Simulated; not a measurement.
# C3H6F2S: molecular dynamics

Purpose: to follow the molecule's vibrations and see whether its bonds hold. The start is relaxed first. Runs: 233 steps of 0.5 fs under a Langevin thermostat at 200 K; 250 steps of 0.25 fs under a Langevin thermostat at 50 K. SMILES of the start: CCC(F)(F)S.

Program: an electronic-structure code. Level of theory: RKS PBE0/STO-3G. These are calculated values, not measurements.

## Step 1: The system as given

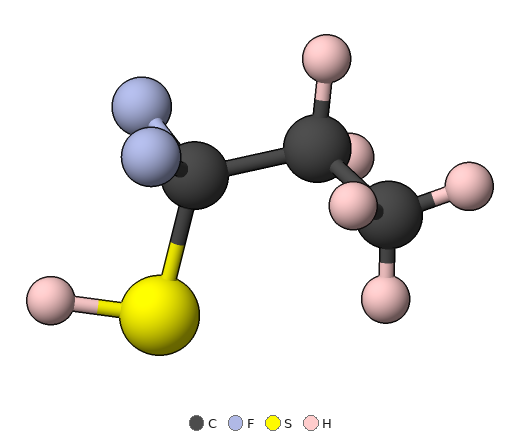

The starting structure, seen from a chosen angle (carbon dark grey, fluorine light blue, sulfur yellow, hydrogen pink).

Coordinates:

```xyz
12

C    -0.7321   -1.2710   -0.5113
C    -0.0070   -0.5559    0.5981
C     0.3034    0.9103    0.3255
F    -0.7360    1.6272    0.1629
F     0.9301    1.4135    1.4339
S     1.4257    1.2029   -1.0731
H    -1.6668   -0.6676   -0.7539
H    -1.0326   -2.2208   -0.2286
H    -0.1794   -1.2956   -1.3932
H     0.9113   -1.1201    0.8394
H    -0.6222   -0.6020    1.5315
H     1.4826    2.5238   -0.8972
```

## Step 2: Relaxing the start

input.yaml reads:

```yaml
crystal:
  periodic: [false, false, false]
  atoms:
    - { symbol: C, position_ang: [-0.7321, -1.271, -0.5113] }
    - { symbol: C, position_ang: [-0.007, -0.5559, 0.5981] }
    - { symbol: C, position_ang: [0.3034, 0.9103, 0.3255] }
    - { symbol: F, position_ang: [-0.736, 1.6272, 0.1629] }
    - { symbol: F, position_ang: [0.9301, 1.4135, 1.4339] }
    - { symbol: S, position_ang: [1.4257, 1.2029, -1.0731] }
    - { symbol: H, position_ang: [-1.6668, -0.6676, -0.7539] }
    - { symbol: H, position_ang: [-1.0326, -2.2208, -0.2286] }
    - { symbol: H, position_ang: [-0.1794, -1.2956, -1.3932] }
    - { symbol: H, position_ang: [0.9113, -1.1201, 0.8394] }
    - { symbol: H, position_ang: [-0.6222, -0.602, 1.5315] }
    - { symbol: H, position_ang: [1.4826, 2.5238, -0.8972] }
basis:
  gaussian: { orbitals: STO-3G }
hamiltonian:
  xc: pbe0
relax:
  f_tol: 0.02
  max_steps: 40
scf:
  lower_state_search: "off"
```

Launch:

```sh
$ dft run input.yaml --threads 1 --pin off --max-ram 2048MiB --backend cpu --events-out ev --progress --plain --runs-dir out
```

What it wrote, cut to the lines that bear on the results:

```text
Warning: RAYON_NUM_THREADS=1 ignored (pool sized by the plan → 1); use --threads N
[...]
Functional definition: PBE0
[...]
597 factors; integrals over basis functions are off by at most 1.6e-5 eV
[...]
mean field -19228.70718338 eV, -706.6419553034 hartree, gradient 3.2e-6 eV, S^2 0.000000; 0 other end points of the search recorded, 0 dependent functions left out
[...]
reference -19228.70719961 eV, -706.6419558998 hartree; 29, 29 occupied and 11, 11 virtual orbitals, 597 factors
relax step   1: F+E_penalty+E_count = -19228.70718338 eV  Δ(F+E_penalty+E_count) = +0.000e0 eV  max|allowed force component| = 7.110e0 eV/Å  Δτ_max = 0.0000 Å  (13 SCF iters, accepted)
[...]
relax step   3: F+E_penalty+E_count = -19229.63550093 eV  Δ(F+E_penalty+E_count) = -5.562e-2 eV  max|allowed force component| = 4.174e-1 eV/Å  Δτ_max = 0.1268 Å  (17 SCF iters, accepted)
[...]
relax step   5: F+E_penalty+E_count = -19229.65053270 eV  Δ(F+E_penalty+E_count) = -1.211e-3 eV  max|allowed force component| = 1.771e-1 eV/Å  Δτ_max = 0.0356 Å  (16 SCF iters, accepted)
[...]
relax step   7: F+E_penalty+E_count = -19229.65183893 eV  Δ(F+E_penalty+E_count) = -2.524e-4 eV  max|allowed force component| = 2.656e-2 eV/Å  Δτ_max = 0.0112 Å  (17 SCF iters, accepted)
[...]
relax step   9: F+E_penalty+E_count = -19229.58547698 eV  Δ(F+E_penalty+E_count) = +6.666e-2 eV  max|allowed force component| = 1.587e0 eV/Å  Δτ_max = 0.0347 Å  (17 SCF iters, rejected (line search))
[...]
relax step  10: F+E_penalty+E_count = -19229.65220481 eV  Δ(F+E_penalty+E_count) = -6.331e-5 eV  max|allowed force component| = 6.989e-3 eV/Å  Δτ_max = 0.0088 Å  (18 SCF iters, accepted)
Total energy: -19229.65222109 eV, -706.6766847988 hartree
Atom 0 at    -0.775744    -1.219703    -0.524911 Å, force    -0.003521    -0.000343     0.000014 eV/Å
Atom 1 at     0.010152    -0.582216     0.637802 Å, force    -0.000320    -0.001346     0.001418 eV/Å
Atom 2 at     0.327320     0.945090     0.378766 Å, force     0.000134     0.004018    -0.001308 eV/Å
Atom 3 at    -0.856402     1.642805     0.117546 Å, force    -0.000800    -0.006989     0.001669 eV/Å
Atom 4 at     0.872822     1.513220     1.535038 Å, force    -0.000783    -0.000470     0.002546 eV/Å
Atom 5 at     1.507815     1.090775    -1.045270 Å, force     0.001985    -0.001576    -0.001337 eV/Å
Atom 6 at    -1.716798    -0.679449    -0.690332 Å, force     0.002496     0.002086     0.001188 eV/Å
Atom 7 at    -1.010209    -2.267160    -0.297024 Å, force     0.000970     0.000041    -0.000094 eV/Å
Atom 8 at    -0.190236    -1.186295    -1.452590 Å, force     0.000253     0.000796    -0.000051 eV/Å
Atom 9 at     0.961996    -1.110640     0.797614 Å, force    -0.000535     0.001373    -0.001087 eV/Å
Atom 10 at    -0.572453    -0.647697     1.569884 Å, force     0.000286     0.002816    -0.002511 eV/Å
Atom 11 at     1.518735     2.445970    -0.992523 Å, force    -0.000165    -0.000407    -0.000447 eV/Å
Dipole moment:    -0.029999    -0.070694     0.000576 e Å
Checks for a lower state left out: stability, starts, cluster_reference, orbital_swaps, neighbouring_geometries, increment
```

Run time: 30 s. Hardware: 1 thread of Intel Xeon Platinum 8259CL at 2.50GHz (Skylake/Cascade Lake), shared host; peak memory 0.14 GiB.

The steps of the relaxation:

| step | energy from step 1 (eV) | largest force component (eV/Å) |
| --- | --- | --- |
| 1 | 0.0000 | 7.1096 |
| 2 | -0.8727 | 1.5798 |
| 3 | -0.9283 | 0.4174 |
| 4 | -0.9421 | 0.2622 |
| 5 | -0.9434 | 0.1771 |
| 6 | -0.9444 | 0.0209 |
| 7 | -0.9447 | 0.0266 |
| 8 | -0.9450 | 0.0456 |
| 9x | -0.8783 | 1.5866 |
| 10 | -0.9450 | 0.0070 |

Step 1 is the start. 1 step was tried and not accepted (9; marked x where the table lists them).

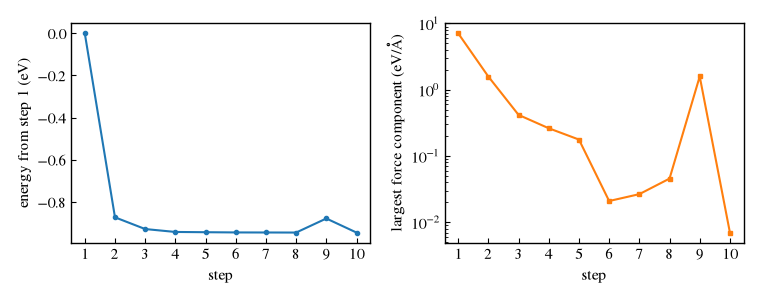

Energy and largest force along the relaxation.

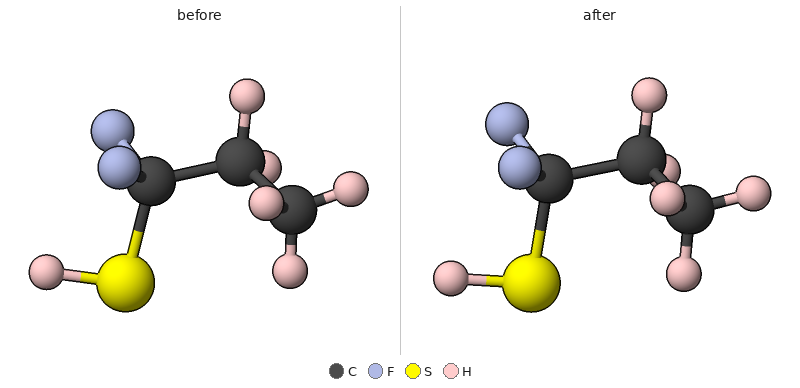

Before and after, at one scale.

After: Bond lengths: C1–C2 1.541 Å, C2–C3 1.581 Å, C3–F4 1.399 Å, C3–F5 1.399 Å, C3–S6 1.855 Å, C1–H7 1.098 Å, C1–H8 1.097 Å, C1–H9 1.098 Å, C2–H10 1.100 Å, C2–H11 1.101 Å, S6–H12 1.356 Å. Angles (14 of 19 angles, heavy atoms first): C1–C2–C3 112.2°, C2–C3–F4 110.0°, C2–C3–F5 109.6°, C2–C3–S6 109.2°, F4–C3–F5 106.4°, F4–C3–S6 110.9°, F5–C3–S6 110.8°, C1–C2–H10 110.6°, C1–C2–H11 110.1°, C3–C2–H10 108.3°, C3–C2–H11 107.6°, C2–C1–H7 110.3°, C2–C1–H8 110.3°, C2–C1–H9 110.7°.

## Step 3: Run 1

233 steps of 0.5 fs under a Langevin thermostat at 200 K, from the relaxed start.

input.yaml reads:

```yaml
crystal:
  periodic: [false, false, false]
  atoms:
    - { symbol: C, position_ang: [-0.775744, -1.219703, -0.524911] }
    - { symbol: C, position_ang: [0.010152, -0.582216, 0.637802] }
    - { symbol: C, position_ang: [0.32732, 0.94509, 0.378766] }
    - { symbol: F, position_ang: [-0.856402, 1.642805, 0.117546] }
    - { symbol: F, position_ang: [0.872822, 1.51322, 1.535038] }
    - { symbol: S, position_ang: [1.507815, 1.090775, -1.04527] }
    - { symbol: H, position_ang: [-1.716798, -0.679449, -0.690332] }
    - { symbol: H, position_ang: [-1.010209, -2.26716, -0.297024] }
    - { symbol: H, position_ang: [-0.190236, -1.186295, -1.45259] }
    - { symbol: H, position_ang: [0.961996, -1.11064, 0.797614] }
    - { symbol: H, position_ang: [-0.572453, -0.647697, 1.569884] }
    - { symbol: H, position_ang: [1.518735, 2.44597, -0.992523] }
basis:
  gaussian: { orbitals: STO-3G }
hamiltonian:
  xc: pbe0
md:
  timestep: 0.5
  n_steps: 233
  ensemble: nvt_langevin
  temperature: 200.0
  initial_velocities: maxwell_boltzmann
  seed: 453605
  friction: 0.005
scf:
  lower_state_search: "off"
```

Launch:

```sh
$ dft run input.yaml --threads 1 --pin off --max-ram 2048MiB --backend cpu --events-out ev --progress --plain --runs-dir out
```

What it wrote, cut to the lines that bear on the results:

```text
Warning: RAYON_NUM_THREADS=1 ignored (pool sized by the plan → 1); use --threads N
[...]
[... 1 set-up line as earlier in the session ...]
[...]
595 factors; integrals over basis functions are off by at most 1.3e-5 eV
[...]
mean field -19229.65219643 eV, -706.6766838922 hartree, gradient 3.3e-6 eV, S^2 0.000000; 0 other end points of the search recorded, 0 dependent functions left out
[...]
reference -19229.65221276 eV, -706.6766844925 hartree; 29, 29 occupied and 11, 11 virtual orbitals, 595 factors
md step     0: t =     0.00 fs  T =   183.3 K  F+E_penalty+E_count = -19229.65219643 eV  E_kin = 0.284372 eV  (12 SCF iters)
[...]
md step    28: t =    14.00 fs  T =    96.2 K  F+E_penalty+E_count = -19229.49288980 eV  E_kin = 0.149291 eV  (18 SCF iters)
[...]
md step    56: t =    28.00 fs  T =   123.8 K  F+E_penalty+E_count = -19229.47906175 eV  E_kin = 0.192103 eV  (12 SCF iters)
[...]
md step    84: t =    42.00 fs  T =   177.5 K  F+E_penalty+E_count = -19229.49320907 eV  E_kin = 0.275398 eV  (18 SCF iters)
[...]
md step   111: t =    55.50 fs  T =   210.5 K  F+E_penalty+E_count = -19229.48993227 eV  E_kin = 0.326506 eV  (18 SCF iters)
md step   112: t =    56.00 fs  T =   207.3 K  F+E_penalty+E_count = -19229.48699044 eV  E_kin = 0.321613 eV  (18 SCF iters)
```

## Step 4: The output, continued: dynamics from the start

The log, continued, cut to the lines that bear on the results:

```text
md step   113: t =    56.50 fs  T =   201.2 K  F+E_penalty+E_count = -19229.47891239 eV  E_kin = 0.312052 eV  (18 SCF iters)
[...]
md step   143: t =    71.50 fs  T =   133.6 K  F+E_penalty+E_count = -19229.34814430 eV  E_kin = 0.207155 eV  (12 SCF iters)
[...]
md step   173: t =    86.50 fs  T =   153.8 K  F+E_penalty+E_count = -19229.43375482 eV  E_kin = 0.238536 eV  (13 SCF iters)
[...]
md step   203: t =   101.50 fs  T =   216.8 K  F+E_penalty+E_count = -19229.49622543 eV  E_kin = 0.336285 eV  (18 SCF iters)
[...]
md step   232: t =   116.00 fs  T =   150.6 K  F+E_penalty+E_count = -19229.37216069 eV  E_kin = 0.233577 eV  (18 SCF iters)
[...]
md step   233: t =   116.50 fs  T =   145.5 K  F+E_penalty+E_count = -19229.36791915 eV  E_kin = 0.225718 eV  (18 SCF iters)
Total energy: -19229.36793550 eV, -706.6662374960 hartree
[...]
Atom 4 at     0.501104     1.586604     1.515031 Å, force     0.271514     0.587957     1.766440 eV/Å
Atom 5 at     1.592210     1.037746    -0.748728 Å, force    -0.667327    -0.685640    -0.410737 eV/Å
Atom 6 at    -1.801652    -1.067021    -0.597958 Å, force     0.152558     0.151181     0.228959 eV/Å
Atom 7 at    -0.845430    -2.506997    -0.110492 Å, force    -0.100595     0.608747    -0.026949 eV/Å
Atom 8 at    -0.159125    -1.341942    -1.273687 Å, force    -0.443918     0.085763     0.642878 eV/Å
Atom 9 at     0.817801    -1.118989     1.130278 Å, force     0.046412     0.113267     0.048568 eV/Å
Atom 10 at    -0.865718    -0.715529     1.667068 Å, force     0.590023     0.440057     0.064300 eV/Å
Atom 11 at     1.359986     2.354297    -0.952789 Å, force    -0.068728     0.118394     0.067234 eV/Å
Dipole moment:    -0.079225    -0.104448    -0.014257 e Å
Checks for a lower state left out: stability, starts, cluster_reference, orbital_swaps, neighbouring_geometries, increment
```

Run time: 11 min. Hardware: 1 thread of Intel Xeon Platinum 8259CL at 2.50GHz (Skylake/Cascade Lake), shared host; peak memory 0.12 GiB.

## Step 5: What the atoms did

The trajectory, every 12 steps (energies from step 0):

| time (fs) | T (K) | potential energy change (meV/atom) |
| --- | --- | --- |
| 0.0 | 183 | 0.0 |
| 6.0 | 92 | 12.5 |
| 12.0 | 107 | 11.9 |
| 18.0 | 78 | 16.7 |
| 24.0 | 125 | 13.8 |
| 30.0 | 135 | 11.8 |
| 36.0 | 164 | 11.1 |
| 42.0 | 178 | 13.2 |
| 48.0 | 157 | 17.8 |
| 54.0 | 181 | 16.8 |
| 60.0 | 189 | 16.3 |
| 66.0 | 196 | 14.9 |
| 72.0 | 127 | 26.1 |
| 78.0 | 136 | 22.6 |
| 84.0 | 147 | 20.0 |
| 90.0 | 204 | 10.2 |
| 96.0 | 221 | 11.9 |
| 102.0 | 210 | 13.5 |
| 108.0 | 123 | 22.5 |
| 114.0 | 175 | 20.4 |
| 116.5 | 146 | 23.7 |

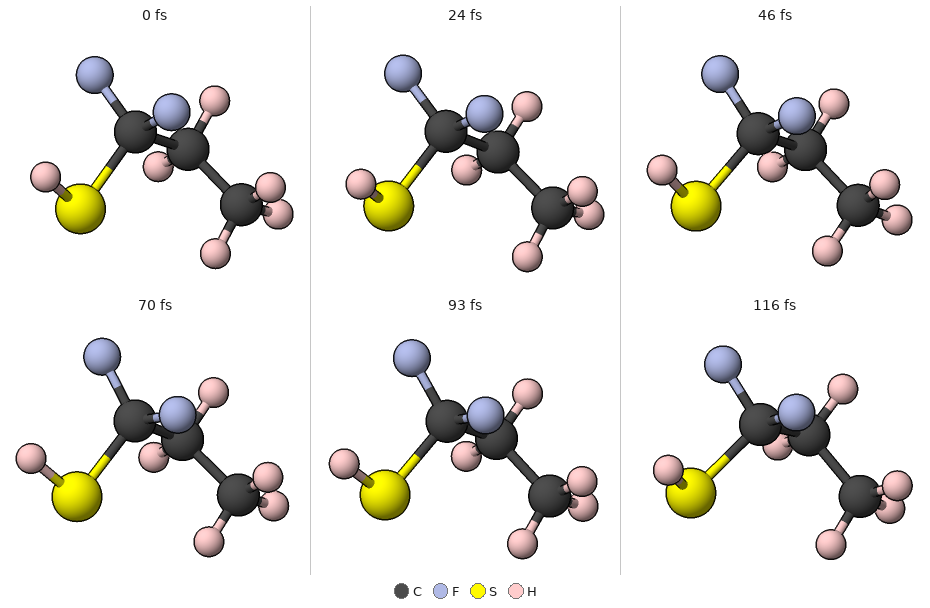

Six frames of the run, seen from a chosen angle. Sticks join atoms within a bonding distance in each frame.

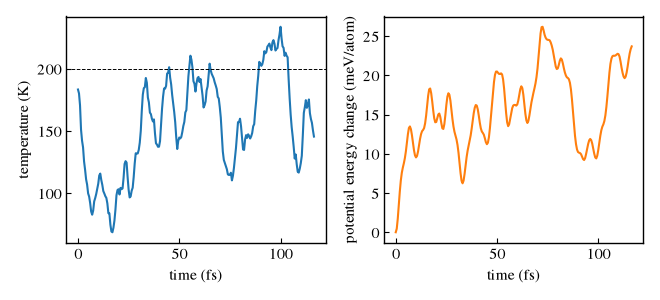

Traces against time; each panel has its own scale. The dashed line is the set temperature.

## Step 6: Positions and forces

Positions (Å) and forces (eV/Å):

```xyz
12
time_fs=14.5 T=92 dE=0.1665
C    -0.786   -1.277   -0.561   -0.017    0.316    0.140
C     0.011   -0.607    0.584    0.569    1.460    0.660
C     0.332    0.966    0.398   -0.653   -0.623   -0.725
F    -0.887    1.603    0.098    0.484    0.153    0.358
F     0.882    1.570    1.545   -0.606   -0.525   -0.320
S     1.509    1.102   -1.005    0.129    0.857   -0.378
H    -1.741   -0.774   -0.775    0.135    0.080    0.281
H    -0.997   -2.305   -0.270   -0.178   -0.357    0.107
H    -0.231   -1.319   -1.501    0.360    0.166   -0.085
H     0.999   -1.076    0.739   -0.359   -0.316    0.033
H    -0.552   -0.609    1.532   -0.047   -0.644   -0.044
H     1.347    2.465   -1.089    0.183   -0.567   -0.026
12
time_fs=29.0 T=132 dE=0.1536
C    -0.774   -1.280   -0.553    0.854    0.595   -0.104
C     0.015   -0.585    0.606   -0.200   -1.637   -0.502
C     0.290    0.942    0.374    0.272    0.453    0.645
F    -0.918    1.580    0.107   -0.121    0.217   -0.221
F     0.825    1.577    1.518   -0.451   -0.432   -0.041
S     1.541    1.107   -0.966    0.156   -0.179   -0.716
H    -1.717   -0.748   -0.697   -0.198    0.004   -0.299
H    -0.993   -2.321   -0.257    0.146    0.236   -0.256
H    -0.160   -1.249   -1.489   -0.692   -0.167    0.617
H     0.959   -1.145    0.692    0.165    0.355    0.299
H    -0.579   -0.789    1.506    0.187    0.565    0.390
H     1.405    2.448   -1.120   -0.118   -0.011    0.188
12
time_fs=43.5 T=186 dE=0.1492
C    -0.737   -1.230   -0.507   -0.830    0.351    0.557
C     0.051   -0.628    0.666   -0.884    0.598    0.635
C     0.265    0.910    0.366    0.089    0.103    0.292
F    -0.954    1.558    0.083    0.441   -0.471   -0.380
F     0.726    1.546    1.510    0.231    0.238    0.707
S     1.567    1.099   -0.946   -0.489   -0.113   -0.113
H    -1.682   -0.664   -0.661    0.500   -0.271    0.191
H    -0.985   -2.278   -0.378   -0.048   -0.514    0.250
H    -0.151   -1.128   -1.398    0.578    0.033   -1.052
H     1.021   -1.081    0.868    0.465   -0.329   -0.475
H    -0.484   -0.701    1.634   -0.233    0.017   -0.441
H     1.485    2.438   -0.832    0.180    0.359   -0.171
12
time_fs=58.0 T=182 dE=0.1938
C    -0.723   -1.189   -0.456   -0.323   -1.800   -1.986
C     0.028   -0.627    0.712    1.558    1.029    0.187
C     0.255    0.915    0.407   -0.009   -0.039    0.092
F    -0.952    1.504    0.024   -0.093    0.105   -0.088
F     0.635    1.535    1.581    0.398    0.572    0.519
S     1.543    1.089   -0.931    0.115   -0.045    0.006
H    -1.663   -0.667   -0.580   -0.638    0.374   -0.018
H    -0.961   -2.253   -0.288    0.067    0.158   -0.142
H    -0.186   -1.110   -1.454   -0.326   -0.017    1.511
H     1.039   -1.077    0.798   -0.474   -0.024    0.170
H    -0.499   -0.710    1.683    0.001   -0.136   -0.405
H     1.780    2.419   -0.753   -0.276   -0.177    0.154
12
time_fs=73.0 T=122 dE=0.3088
C    -0.785   -1.237   -0.458    0.068    1.117    1.126
C     0.040   -0.566    0.720   -1.365   -2.242   -0.727
C     0.262    0.943    0.463   -0.247    0.132    0.094
F    -0.951    1.445   -0.038    0.125    0.644    0.693
F     0.587    1.589    1.695   -0.194   -0.297   -1.597
S     1.515    1.064   -0.902    0.415    0.673    0.649
H    -1.724   -0.668   -0.614    0.384   -0.354    0.103
H    -1.009   -2.292   -0.271    0.019    0.009    0.259
H    -0.192   -1.163   -1.345    0.491   -0.049   -1.227
H     0.980   -1.120    0.845    0.068    0.221    0.172
H    -0.596   -0.718    1.593    0.179    0.240    0.716
H     1.787    2.362   -0.594    0.055   -0.092   -0.260
12
time_fs=87.5 T=166 dE=0.1848
C    -0.798   -1.270   -0.435    0.758   -0.931    0.047
C    -0.039   -0.626    0.744    0.487    1.057    0.728
C     0.223    0.939    0.493   -0.114   -0.629   -0.710
F    -0.952    1.463   -0.042   -0.387    0.593    0.433
F     0.544    1.637    1.665   -0.098   -0.314   -0.468
S     1.527    1.045   -0.839    0.448   -0.027    0.243
H    -1.774   -0.799   -0.581   -0.031    0.273   -0.204
H    -0.982   -2.316   -0.127    0.004    0.137   -0.480
H    -0.192   -1.264   -1.387   -0.732    0.114    1.037
H     0.946   -1.086    0.909   -0.021   -0.237   -0.202
H    -0.584   -0.726    1.709   -0.091   -0.004   -0.550
H     1.785    2.372   -0.705   -0.224   -0.032    0.126
12
time_fs=102.0 T=210 dE=0.1615
C    -0.781   -1.351   -0.377   -1.433    0.731   -0.144
C    -0.097   -0.653    0.787    0.638    0.329    0.448
C     0.181    0.876    0.432   -0.339    0.545    0.464
F    -0.989    1.529    0.003    0.026   -0.611   -0.493
F     0.515    1.635    1.560    0.297   -0.438    0.550
S     1.565    1.036   -0.779   -0.191   -0.067   -0.188
H    -1.740   -0.854   -0.590   -0.035   -0.122    0.164
H    -0.976   -2.406   -0.252    0.045   -0.633    0.492
H    -0.206   -1.226   -1.267    0.960    0.033   -1.109
H     0.864   -1.147    1.006    0.009    0.175    0.021
H    -0.695   -0.684    1.708   -0.178   -0.024   -0.023
H     1.452    2.384   -0.711    0.200    0.082   -0.182
12
time_fs=116.5 T=146 dE=0.2843
C    -0.789   -1.422   -0.353    1.120   -0.777   -0.401
C    -0.129   -0.644    0.840   -1.562   -0.580   -1.424
C     0.114    0.859    0.413    0.958    0.473    0.255
F    -1.039    1.521    0.003   -0.295   -0.536   -0.810
F     0.501    1.587    1.515    0.272    0.588    1.766
S     1.592    1.038   -0.749   -0.667   -0.686   -0.411
H    -1.802   -1.067   -0.598    0.153    0.151    0.229
H    -0.845   -2.507   -0.111   -0.101    0.609   -0.027
H    -0.159   -1.342   -1.274   -0.444    0.086    0.643
H     0.818   -1.119    1.130    0.046    0.113    0.049
H    -0.866   -0.716    1.667    0.590    0.440    0.064
H     1.360    2.354   -0.953   -0.069    0.118    0.067
```

Reading of run 1. Against a set 200 K the second half averages 171 K with a spread of 34 K; 18 meV/atom has gone into potential energy, and a thermostat that acts over some 200 fs has not made it up in 116 fs. No bond forms or breaks.

## Step 7: Run 2

250 steps of 0.25 fs under a Langevin thermostat at 50 K, starting from the last frame of an earlier run, with new velocities.

input.yaml reads:

```yaml
crystal:
  periodic: [false, false, false]
  atoms:
    - { symbol: C, position_ang: [-0.789479, -1.421832, -0.352992] }
    - { symbol: C, position_ang: [-0.128956, -0.643616, 0.839962] }
    - { symbol: C, position_ang: [0.114017, 0.859256, 0.413436] }
    - { symbol: F, position_ang: [-1.038625, 1.52139, 0.002998] }
    - { symbol: F, position_ang: [0.501104, 1.586604, 1.515031] }
    - { symbol: S, position_ang: [1.59221, 1.037746, -0.748728] }
    - { symbol: H, position_ang: [-1.801652, -1.067021, -0.597958] }
    - { symbol: H, position_ang: [-0.84543, -2.506997, -0.110492] }
    - { symbol: H, position_ang: [-0.159125, -1.341942, -1.273687] }
    - { symbol: H, position_ang: [0.817801, -1.118989, 1.130278] }
    - { symbol: H, position_ang: [-0.865718, -0.715529, 1.667068] }
    - { symbol: H, position_ang: [1.359986, 2.354297, -0.952789] }
basis:
  gaussian: { orbitals: STO-3G }
hamiltonian:
  xc: pbe0
md:
  timestep: 0.25
  n_steps: 250
  ensemble: nvt_langevin
  temperature: 50.0
  initial_velocities: maxwell_boltzmann
  seed: 212432
  friction: 0.01
scf:
  lower_state_search: "off"
```

Launch:

```sh
$ dft run input.yaml --threads 1 --pin off --max-ram 2048MiB --backend cpu --events-out ev --progress --plain --runs-dir out
```

What it wrote, cut to the lines that bear on the results:

```text
Warning: RAYON_NUM_THREADS=1 ignored (pool sized by the plan → 1); use --threads N
[...]
[... 1 set-up line as earlier in the session ...]
[...]
597 factors; integrals over basis functions are off by at most 1.3e-5 eV
[...]
mean field -19229.36792749 eV, -706.6662372017 hartree, gradient 5.2e-6 eV, S^2 0.000000; 0 other end points of the search recorded, 0 dependent functions left out
[...]
reference -19229.36794397 eV, -706.6662378071 hartree; 29, 29 occupied and 11, 11 virtual orbitals, 597 factors
md step     0: t =     0.00 fs  T =    45.8 K  F+E_penalty+E_count = -19229.36792749 eV  E_kin = 0.071093 eV  (12 SCF iters)
[...]
md step    30: t =     7.50 fs  T =   105.6 K  F+E_penalty+E_count = -19229.48319566 eV  E_kin = 0.163844 eV  (12 SCF iters)
[...]
md step    60: t =    15.00 fs  T =   128.0 K  F+E_penalty+E_count = -19229.53826707 eV  E_kin = 0.198521 eV  (12 SCF iters)
[...]
md step    90: t =    22.50 fs  T =    92.2 K  F+E_penalty+E_count = -19229.49966808 eV  E_kin = 0.143090 eV  (13 SCF iters)
[...]
md step   120: t =    30.00 fs  T =    89.1 K  F+E_penalty+E_count = -19229.49566624 eV  E_kin = 0.138134 eV  (13 SCF iters)
md step   121: t =    30.25 fs  T =    86.2 K  F+E_penalty+E_count = -19229.49252118 eV  E_kin = 0.133721 eV  (13 SCF iters)
```

(Continued in part 2 of 2.)
